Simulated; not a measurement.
# Run report: AlHCl2, molecular dynamics (part 1 of 5)

System: AlHCl2.
Method: RKS r2SCAN-D4/def2-SVP.

It belongs to a series of runs on one base structure; here: dynamics from the start. Figures and captions count atoms from 1; the log counts them from 0 in places.

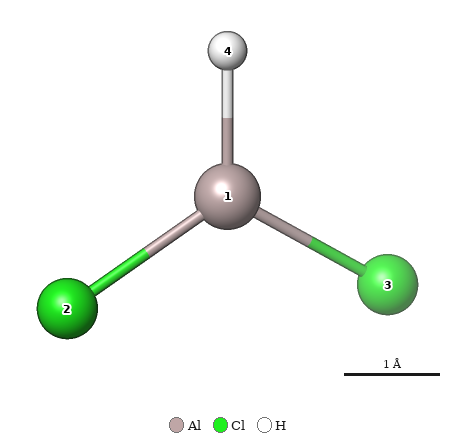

*The structure as given in the input (ball-and-stick view, seen at a tilt; atoms are numbered from 1 in the order of the input). Sticks mark near contacts.*

Bond lengths as drawn: Al–Cl 2.09 Å and Al–H 1.57 Å.

### Input file
```yaml
crystal:
  periodic: [false, false, false]
  atoms:
    - { symbol: Al, position_ang: [0.017464, 0.0, 0.010089] }
    - { symbol: Cl, position_ang: [0.052507, 0.0, 2.104522] }
    - { symbol: Cl, position_ang: [1.84881, 0.0, -1.006793] }
    - { symbol: H, position_ang: [-1.338581, 0.0, -0.772818] }
basis:
  gaussian: { orbitals: def2-SVP }
hamiltonian:
  xc: r2scan
  dispersion: d4
md:
  timestep: 0.5
  n_steps: 166
  ensemble: nvt_langevin
  temperature: 2000.0
  initial_velocities: maxwell_boltzmann
  seed: 368800
  friction: 0.005
```

Launched with:
```bash
dft run input.yaml --threads 2 --pin off --max-ram 3072MiB --backend cpu --events-out ev --progress --plain --runs-dir out
```

### Output
```
Engine: dft, aarch64-unknown-linux-gnu
Functional definition: r2SCAN
  parameter k0 = 0.174
  parameter k1 = 0.065
  parameter a1 = 4.9479
  exchange = r2scan_x(k0 = k0, k1 = k1, a1 = a1)
  correlation = r2scan_c
641 factors; their error is unknown
mean field evaluation 1: about -31649.3523 eV, gradient 1.6e1 eV
mean field evaluation 2: about -31649.4347 eV, gradient 1.5e1 eV
mean field evaluation 4: about -31650.0383 eV, gradient 3.1e-1 eV
mean field evaluation 8: about -31649.9953 eV, gradient 3.4e-3 eV
mean field -31649.99531985 eV, -1163.1158748670 hartree, gradient 6.4e-5 eV, S^2 0.000000; 0 other end points of the search recorded, 0 dependent functions left out
the calculation of the forces begins
reference -31649.99532889 eV, -1163.1158751993 hartree; 24, 24 occupied and 35, 35 virtual orbitals, 641 factors
md step     0: t =     0.00 fs  T =  1500.0 K  F+E_penalty+E_count = -31650.01482624 eV  E_kin = 0.775560 eV  (24 SCF iters)
these checks for a lower state are left out or cut short: starts, cluster_reference, orbital_swaps, neighbouring_geometries, increment
641 factors; their error is unknown
mean field evaluation 16: about -31649.9914 eV, gradient 7.0e-2 eV
mean field -31649.99141672 eV, -1163.1157314297 hartree, gradient 1.4e-5 eV, S^2 0.000000; 0 other end points of the search recorded, 0 dependent functions left out
the calculation of the forces begins
reference -31649.99142576 eV, -1163.1157317620 hartree; 24, 24 occupied and 35, 35 virtual orbitals, 641 factors
md step     1: t =     0.50 fs  T =  1417.4 K  F+E_penalty+E_count = -31650.01090865 eV  E_kin = 0.732853 eV  (27 SCF iters, 3 dispersion substeps)
[... from here on the SCF iterations and repeated set-up lines of each step are left out, up to the last step ...]
md step     2: t =     1.00 fs  T =  1418.8 K  F+E_penalty+E_count = -31650.00007835 eV  E_kin = 0.733590 eV  (26 SCF iters, 3 dispersion substeps)
md step     3: t =     1.50 fs  T =  1329.1 K  F+E_penalty+E_count = -31649.98372145 eV  E_kin = 0.687219 eV  (28 SCF iters, 3 dispersion substeps)
md step     4: t =     2.00 fs  T =  1361.3 K  F+E_penalty+E_count = -31649.96381466 eV  E_kin = 0.703831 eV  (27 SCF iters, 3 dispersion substeps)
md step     5: t =     2.50 fs  T =  1290.4 K  F+E_penalty+E_count = -31649.94129729 eV  E_kin = 0.667187 eV  (27 SCF iters, 3 dispersion substeps)
md step     6: t =     3.00 fs  T =  1218.9 K  F+E_penalty+E_count = -31649.91826790 eV  E_kin = 0.630195 eV  (27 SCF iters, 3 dispersion substeps)
md step     7: t =     3.50 fs  T =  1152.0 K  F+E_penalty+E_count = -31649.89883532 eV  E_kin = 0.595644 eV  (29 SCF iters, 3 dispersion substeps)
md step     8: t =     4.00 fs  T =  1217.8 K  F+E_penalty+E_count = -31649.88518686 eV  E_kin = 0.629653 eV  (29 SCF iters, 3 dispersion substeps)
md step     9: t =     4.50 fs  T =  1217.2 K  F+E_penalty+E_count = -31649.87709258 eV  E_kin = 0.629337 eV  (28 SCF iters, 3 dispersion substeps)
md step    10: t =     5.00 fs  T =  1289.5 K  F+E_penalty+E_count = -31649.87340312 eV  E_kin = 0.666725 eV  (28 SCF iters, 3 dispersion substeps)
md step    11: t =     5.50 fs  T =  1354.1 K  F+E_penalty+E_count = -31649.87388668 eV  E_kin = 0.700124 eV  (29 SCF iters, 3 dispersion substeps)
md step    12: t =     6.00 fs  T =  1388.3 K  F+E_penalty+E_count = -31649.87722946 eV  E_kin = 0.717817 eV  (29 SCF iters, 3 dispersion substeps)
md step    13: t =     6.50 fs  T =  1526.3 K  F+E_penalty+E_count = -31649.88374719 eV  E_kin = 0.789149 eV  (28 SCF iters, 3 dispersion substeps)
md step    14: t =     7.00 fs  T =  1548.6 K  F+E_penalty+E_count = -31649.89359069 eV  E_kin = 0.800697 eV  (28 SCF iters, 3 dispersion substeps)
md step    15: t =     7.50 fs  T =  1607.5 K  F+E_penalty+E_count = -31649.90346723 eV  E_kin = 0.831142 eV  (28 SCF iters, 3 dispersion substeps)
md step    16: t =     8.00 fs  T =  1600.8 K  F+E_penalty+E_count = -31649.91058358 eV  E_kin = 0.827659 eV  (29 SCF iters, 3 dispersion substeps)
md step    17: t =     8.50 fs  T =  1648.1 K  F+E_penalty+E_count = -31649.91264949 eV  E_kin = 0.852130 eV  (25 SCF iters, 3 dispersion substeps)
md step    18: t =     9.00 fs  T =  1732.3 K  F+E_penalty+E_count = -31649.90752993 eV  E_kin = 0.895685 eV  (28 SCF iters, 3 dispersion substeps)
md step    19: t =     9.50 fs  T =  1663.5 K  F+E_penalty+E_count = -31649.89425478 eV  E_kin = 0.860105 eV  (28 SCF iters, 3 dispersion substeps)
md step    20: t =    10.00 fs  T =  1696.1 K  F+E_penalty+E_count = -31649.87348447 eV  E_kin = 0.876968 eV  (29 SCF iters, 3 dispersion substeps)
md step    21: t =    10.50 fs  T =  1800.2 K  F+E_penalty+E_count = -31649.84335993 eV  E_kin = 0.930800 eV  (29 SCF iters, 3 dispersion substeps)
md step    22: t =    11.00 fs  T =  1678.6 K  F+E_penalty+E_count = -31649.80711857 eV  E_kin = 0.867926 eV  (28 SCF iters, 3 dispersion substeps)
md step    23: t =    11.50 fs  T =  1598.9 K  F+E_penalty+E_count = -31649.77250663 eV  E_kin = 0.826682 eV  (28 SCF iters, 3 dispersion substeps)
md step    24: t =    12.00 fs  T =  1711.1 K  F+E_penalty+E_count = -31649.74239073 eV  E_kin = 0.884721 eV  (29 SCF iters, 3 dispersion substeps)
md step    25: t =    12.50 fs  T =  1625.8 K  F+E_penalty+E_count = -31649.72153319 eV  E_kin = 0.840623 eV  (29 SCF iters, 3 dispersion substeps)
md step    26: t =    13.00 fs  T =  1527.4 K  F+E_penalty+E_count = -31649.71082086 eV  E_kin = 0.789739 eV  (29 SCF iters, 3 dispersion substeps)
md step    27: t =    13.50 fs  T =  1545.0 K  F+E_penalty+E_count = -31649.70898779 eV  E_kin = 0.798817 eV  (29 SCF iters, 3 dispersion substeps)
md step    28: t =    14.00 fs  T =  1562.3 K  F+E_penalty+E_count = -31649.71573722 eV  E_kin = 0.807756 eV  (28 SCF iters, 3 dispersion substeps)
md step    29: t =    14.50 fs  T =  1625.9 K  F+E_penalty+E_count = -31649.72824681 eV  E_kin = 0.840654 eV  (29 SCF iters, 3 dispersion substeps)
md step    30: t =    15.00 fs  T =  1638.2 K  F+E_penalty+E_count = -31649.74095204 eV  E_kin = 0.846995 eV  (29 SCF iters, 3 dispersion substeps)
md step    31: t =    15.50 fs  T =  1821.2 K  F+E_penalty+E_count = -31649.75127719 eV  E_kin = 0.941620 eV  (29 SCF iters, 3 dispersion substeps)
md step    32: t =    16.00 fs  T =  1849.8 K  F+E_penalty+E_count = -31649.75739992 eV  E_kin = 0.956437 eV  (28 SCF iters, 3 dispersion substeps)
md step    33: t =    16.50 fs  T =  1850.7 K  F+E_penalty+E_count = -31649.75699660 eV  E_kin = 0.956896 eV  (29 SCF iters, 3 dispersion substeps)
md step    34: t =    17.00 fs  T =  1888.8 K  F+E_penalty+E_count = -31649.74902715 eV  E_kin = 0.976567 eV  (29 SCF iters, 3 dispersion substeps)
md step    35: t =    17.50 fs  T =  1932.1 K  F+E_penalty+E_count = -31649.73400419 eV  E_kin = 0.998960 eV  (25 SCF iters, 3 dispersion substeps)
md step    36: t =    18.00 fs  T =  1827.2 K  F+E_penalty+E_count = -31649.71368786 eV  E_kin = 0.944736 eV  (29 SCF iters, 3 dispersion substeps)
md step    37: t =    18.50 fs  T =  1810.4 K  F+E_penalty+E_count = -31649.68986532 eV  E_kin = 0.936035 eV  (28 SCF iters, 3 dispersion substeps)
md step    38: t =    19.00 fs  T =  1794.3 K  F+E_penalty+E_count = -31649.66239381 eV  E_kin = 0.927733 eV  (29 SCF iters, 3 dispersion substeps)
md step    39: t =    19.50 fs  T =  1876.8 K  F+E_penalty+E_count = -31649.63368517 eV  E_kin = 0.970389 eV  (28 SCF iters, 3 dispersion substeps)
md step    40: t =    20.00 fs  T =  1970.5 K  F+E_penalty+E_count = -31649.60674697 eV  E_kin = 1.018820 eV  (29 SCF iters, 3 dispersion substeps)
md step    41: t =    20.50 fs  T =  1916.3 K  F+E_penalty+E_count = -31649.58225724 eV  E_kin = 0.990794 eV  (29 SCF iters, 3 dispersion substeps)
md step    42: t =    21.00 fs  T =  1832.0 K  F+E_penalty+E_count = -31649.56465656 eV  E_kin = 0.947207 eV  (29 SCF iters, 3 dispersion substeps)
md step    43: t =    21.50 fs  T =  1816.4 K  F+E_penalty+E_count = -31649.55529174 eV  E_kin = 0.939145 eV  (29 SCF iters, 3 dispersion substeps)
md step    44: t =    22.00 fs  T =  1671.3 K  F+E_penalty+E_count = -31649.55135706 eV  E_kin = 0.864103 eV  (30 SCF iters, 3 dispersion substeps)
md step    45: t =    22.50 fs  T =  1694.5 K  F+E_penalty+E_count = -31649.55174777 eV  E_kin = 0.876130 eV  (30 SCF iters, 3 dispersion substeps)
md step    46: t =    23.00 fs  T =  1731.4 K  F+E_penalty+E_count = -31649.55674011 eV  E_kin = 0.895213 eV  (30 SCF iters, 3 dispersion substeps)
md step    47: t =    23.50 fs  T =  1772.9 K  F+E_penalty+E_count = -31649.56758966 eV  E_kin = 0.916635 eV  (29 SCF iters, 3 dispersion substeps)
md step    48: t =    24.00 fs  T =  1727.6 K  F+E_penalty+E_count = -31649.58155147 eV  E_kin = 0.893260 eV  (30 SCF iters, 3 dispersion substeps)
md step    49: t =    24.50 fs  T =  1793.4 K  F+E_penalty+E_count = -31649.59633303 eV  E_kin = 0.927264 eV  (29 SCF iters, 3 dispersion substeps)
md step    50: t =    25.00 fs  T =  1777.6 K  F+E_penalty+E_count = -31649.61197094 eV  E_kin = 0.919108 eV  (29 SCF iters, 3 dispersion substeps)
md step    51: t =    25.50 fs  T =  2019.7 K  F+E_penalty+E_count = -31649.62694224 eV  E_kin = 1.044242 eV  (29 SCF iters, 3 dispersion substeps)
md step    52: t =    26.00 fs  T =  2007.6 K  F+E_penalty+E_count = -31649.63894998 eV  E_kin = 1.038023 eV  (29 SCF iters, 3 dispersion substeps)
md step    53: t =    26.50 fs  T =  2019.4 K  F+E_penalty+E_count = -31649.64548103 eV  E_kin = 1.044101 eV  (26 SCF iters, 3 dispersion substeps)
md step    54: t =    27.00 fs  T =  2137.0 K  F+E_penalty+E_count = -31649.64435100 eV  E_kin = 1.104921 eV  (28 SCF iters, 3 dispersion substeps)
md step    55: t =    27.50 fs  T =  2211.8 K  F+E_penalty+E_count = -31649.63535475 eV  E_kin = 1.143595 eV  (28 SCF iters, 3 dispersion substeps)
md step    56: t =    28.00 fs  T =  2199.3 K  F+E_penalty+E_count = -31649.62089291 eV  E_kin = 1.137117 eV  (29 SCF iters, 3 dispersion substeps)
md step    57: t =    28.50 fs  T =  2278.1 K  F+E_penalty+E_count = -31649.60234360 eV  E_kin = 1.177865 eV  (29 SCF iters, 3 dispersion substeps)
md step    58: t =    29.00 fs  T =  2342.8 K  F+E_penalty+E_count = -31649.58270890 eV  E_kin = 1.211300 eV  (29 SCF iters, 3 dispersion substeps)
md step    59: t =    29.50 fs  T =  2130.5 K  F+E_penalty+E_count = -31649.56678773 eV  E_kin = 1.101575 eV  (29 SCF iters, 3 dispersion substeps)
md step    60: t =    30.00 fs  T =  2111.9 K  F+E_penalty+E_count = -31649.55649957 eV  E_kin = 1.091938 eV  (29 SCF iters, 3 dispersion substeps)
md step    61: t =    30.50 fs  T =  2134.7 K  F+E_penalty+E_count = -31649.55323551 eV  E_kin = 1.103729 eV  (29 SCF iters, 3 dispersion substeps)
md step    62: t =    31.00 fs  T =  2198.6 K  F+E_penalty+E_count = -31649.55424777 eV  E_kin = 1.136759 eV  (28 SCF iters, 3 dispersion substeps)
md step    63: t =    31.50 fs  T =  2126.7 K  F+E_penalty+E_count = -31649.55813110 eV  E_kin = 1.099603 eV  (29 SCF iters, 3 dispersion substeps)
md step    64: t =    32.00 fs  T =  2156.9 K  F+E_penalty+E_count = -31649.56215085 eV  E_kin = 1.115185 eV  (28 SCF iters, 3 dispersion substeps)
md step    65: t =    32.50 fs  T =  2192.5 K  F+E_penalty+E_count = -31649.56222352 eV  E_kin = 1.133600 eV  (28 SCF iters, 3 dispersion substeps)
md step    66: t =    33.00 fs  T =  2129.1 K  F+E_penalty+E_count = -31649.55519015 eV  E_kin = 1.100834 eV  (29 SCF iters, 3 dispersion substeps)
md step    67: t =    33.50 fs  T =  2076.7 K  F+E_penalty+E_count = -31649.54065809 eV  E_kin = 1.073758 eV  (29 SCF iters, 3 dispersion substeps)
md step    68: t =    34.00 fs  T =  2050.5 K  F+E_penalty+E_count = -31649.52050085 eV  E_kin = 1.060196 eV  (29 SCF iters, 3 dispersion substeps)
md step    69: t =    34.50 fs  T =  1941.4 K  F+E_penalty+E_count = -31649.49552618 eV  E_kin = 1.003779 eV  (29 SCF iters, 3 dispersion substeps)
md step    70: t =    35.00 fs  T =  1911.7 K  F+E_penalty+E_count = -31649.46686294 eV  E_kin = 0.988429 eV  (29 SCF iters, 3 dispersion substeps)
md step    71: t =    35.50 fs  T =  1805.7 K  F+E_penalty+E_count = -31649.43668142 eV  E_kin = 0.933627 eV  (29 SCF iters, 3 dispersion substeps)
md step    72: t =    36.00 fs  T =  1780.9 K  F+E_penalty+E_count = -31649.40761219 eV  E_kin = 0.920789 eV  (27 SCF iters, 3 dispersion substeps)
md step    73: t =    36.50 fs  T =  1818.0 K  F+E_penalty+E_count = -31649.37980061 eV  E_kin = 0.939969 eV  (29 SCF iters, 3 dispersion substeps)
md step    74: t =    37.00 fs  T =  1698.0 K  F+E_penalty+E_count = -31649.35374265 eV  E_kin = 0.877947 eV  (30 SCF iters, 3 dispersion substeps)
md step    75: t =    37.50 fs  T =  1629.9 K  F+E_penalty+E_count = -31649.33165653 eV  E_kin = 0.842743 eV  (30 SCF iters, 3 dispersion substeps)
md step    76: t =    38.00 fs  T =  1575.6 K  F+E_penalty+E_count = -31649.31721402 eV  E_kin = 0.814632 eV  (29 SCF iters, 3 dispersion substeps)
md step    77: t =    38.50 fs  T =  1610.9 K  F+E_penalty+E_count = -31649.30988530 eV  E_kin = 0.832896 eV  (29 SCF iters, 3 dispersion substeps)
md step    78: t =    39.00 fs  T =  1612.1 K  F+E_penalty+E_count = -31649.30710891 eV  E_kin = 0.833505 eV  (29 SCF iters, 3 dispersion substeps)
md step    79: t =    39.50 fs  T =  1669.9 K  F+E_penalty+E_count = -31649.31085973 eV  E_kin = 0.863418 eV  (29 SCF iters, 3 dispersion substeps)
md step    80: t =    40.00 fs  T =  1661.4 K  F+E_penalty+E_count = -31649.32067917 eV  E_kin = 0.859020 eV  (30 SCF iters, 3 dispersion substeps)
md step    81: t =    40.50 fs  T =  1685.6 K  F+E_penalty+E_count = -31649.33336131 eV  E_kin = 0.871531 eV  (30 SCF iters, 3 dispersion substeps)
md step    82: t =    41.00 fs  T =  1599.5 K  F+E_penalty+E_count = -31649.34794667 eV  E_kin = 0.827004 eV  (30 SCF iters, 3 dispersion substeps)
md step    83: t =    41.50 fs  T =  1762.6 K  F+E_penalty+E_count = -31649.36374106 eV  E_kin = 0.911356 eV  (29 SCF iters, 3 dispersion substeps)
md step    84: t =    42.00 fs  T =  1742.1 K  F+E_penalty+E_count = -31649.37829208 eV  E_kin = 0.900739 eV  (29 SCF iters, 3 dispersion substeps)
md step    85: t =    42.50 fs  T =  1691.8 K  F+E_penalty+E_count = -31649.38936483 eV  E_kin = 0.874706 eV  (29 SCF iters, 3 dispersion substeps)
md step    86: t =    43.00 fs  T =  1646.6 K  F+E_penalty+E_count = -31649.39590117 eV  E_kin = 0.851366 eV  (29 SCF iters, 3 dispersion substeps)
md step    87: t =    43.50 fs  T =  1661.0 K  F+E_penalty+E_count = -31649.39830689 eV  E_kin = 0.858829 eV  (28 SCF iters, 3 dispersion substeps)
md step    88: t =    44.00 fs  T =  1530.6 K  F+E_penalty+E_count = -31649.39704562 eV  E_kin = 0.791357 eV  (30 SCF iters, 3 dispersion substeps)
md step    89: t =    44.50 fs  T =  1530.0 K  F+E_penalty+E_count = -31649.39284594 eV  E_kin = 0.791082 eV  (29 SCF iters, 3 dispersion substeps)
md step    90: t =    45.00 fs  T =  1525.9 K  F+E_penalty+E_count = -31649.38608858 eV  E_kin = 0.788977 eV  (30 SCF iters, 3 dispersion substeps)
md step    91: t =    45.50 fs  T =  1571.4 K  F+E_penalty+E_count = -31649.37810740 eV  E_kin = 0.812477 eV  (25 SCF iters, 3 dispersion substeps)
md step    92: t =    46.00 fs  T =  1518.6 K  F+E_penalty+E_count = -31649.37023503 eV  E_kin = 0.785166 eV  (30 SCF iters, 3 dispersion substeps)
md step    93: t =    46.50 fs  T =  1561.2 K  F+E_penalty+E_count = -31649.36559426 eV  E_kin = 0.807209 eV  (30 SCF iters, 3 dispersion substeps)
md step    94: t =    47.00 fs  T =  1586.5 K  F+E_penalty+E_count = -31649.36635233 eV  E_kin = 0.820273 eV  (29 SCF iters, 3 dispersion substeps)
md step    95: t =    47.50 fs  T =  1632.7 K  F+E_penalty+E_count = -31649.37362373 eV  E_kin = 0.844192 eV  (30 SCF iters, 3 dispersion substeps)
md step    96: t =    48.00 fs  T =  1611.2 K  F+E_penalty+E_count = -31649.38774558 eV  E_kin = 0.833032 eV  (30 SCF iters, 3 dispersion substeps)
md step    97: t =    48.50 fs  T =  1546.7 K  F+E_penalty+E_count = -31649.40602007 eV  E_kin = 0.799686 eV  (29 SCF iters, 3 dispersion substeps)
md step    98: t =    49.00 fs  T =  1651.3 K  F+E_penalty+E_count = -31649.42746022 eV  E_kin = 0.853791 eV  (29 SCF iters, 3 dispersion substeps)
md step    99: t =    49.50 fs  T =  1758.1 K  F+E_penalty+E_count = -31649.45012070 eV  E_kin = 0.908993 eV  (29 SCF iters, 3 dispersion substeps)
md step   100: t =    50.00 fs  T =  1721.0 K  F+E_penalty+E_count = -31649.46978257 eV  E_kin = 0.889847 eV  (29 SCF iters, 3 dispersion substeps)
md step   101: t =    50.50 fs  T =  1634.8 K  F+E_penalty+E_count = -31649.48340941 eV  E_kin = 0.845269 eV  (29 SCF iters, 3 dispersion substeps)
md step   102: t =    51.00 fs  T =  1602.9 K  F+E_penalty+E_count = -31649.49135174 eV  E_kin = 0.828754 eV  (27 SCF iters, 3 dispersion substeps)
md step   103: t =    51.50 fs  T =  1644.7 K  F+E_penalty+E_count = -31649.49519229 eV  E_kin = 0.850385 eV  (28 SCF iters, 3 dispersion substeps)
md step   104: t =    52.00 fs  T =  1701.5 K  F+E_penalty+E_count = -31649.49616651 eV  E_kin = 0.879733 eV  (29 SCF iters, 3 dispersion substeps)
md step   105: t =    52.50 fs  T =  1649.1 K  F+E_penalty+E_count = -31649.49364930 eV  E_kin = 0.852630 eV  (29 SCF iters, 3 dispersion substeps)
md step   106: t =    53.00 fs  T =  1671.4 K  F+E_penalty+E_count = -31649.48622933 eV  E_kin = 0.864165 eV  (28 SCF iters, 3 dispersion substeps)
md step   107: t =    53.50 fs  T =  1594.9 K  F+E_penalty+E_count = -31649.47549437 eV  E_kin = 0.824643 eV  (29 SCF iters, 3 dispersion substeps)
md step   108: t =    54.00 fs  T =  1469.5 K  F+E_penalty+E_count = -31649.46491346 eV  E_kin = 0.759816 eV  (29 SCF iters, 3 dispersion substeps)
md step   109: t =    54.50 fs  T =  1487.4 K  F+E_penalty+E_count = -31649.45502564 eV  E_kin = 0.769030 eV  (26 SCF iters, 3 dispersion substeps)
md step   110: t =    55.00 fs  T =  1514.6 K  F+E_penalty+E_count = -31649.44511358 eV  E_kin = 0.783100 eV  (29 SCF iters, 3 dispersion substeps)
md step   111: t =    55.50 fs  T =  1504.4 K  F+E_penalty+E_count = -31649.43725031 eV  E_kin = 0.777813 eV  (28 SCF iters, 3 dispersion substeps)
md step   112: t =    56.00 fs  T =  1510.4 K  F+E_penalty+E_count = -31649.43371351 eV  E_kin = 0.780917 eV  (29 SCF iters, 3 dispersion substeps)
```

Timing: the r2SCAN-D4/def2-SVP dynamics run behind this (4 atoms in its input) took 4.2 min on 2 threads of Arm Neoverse V1, with a peak memory of 0.12 GiB. The host was shared with other jobs. The program was a development build.
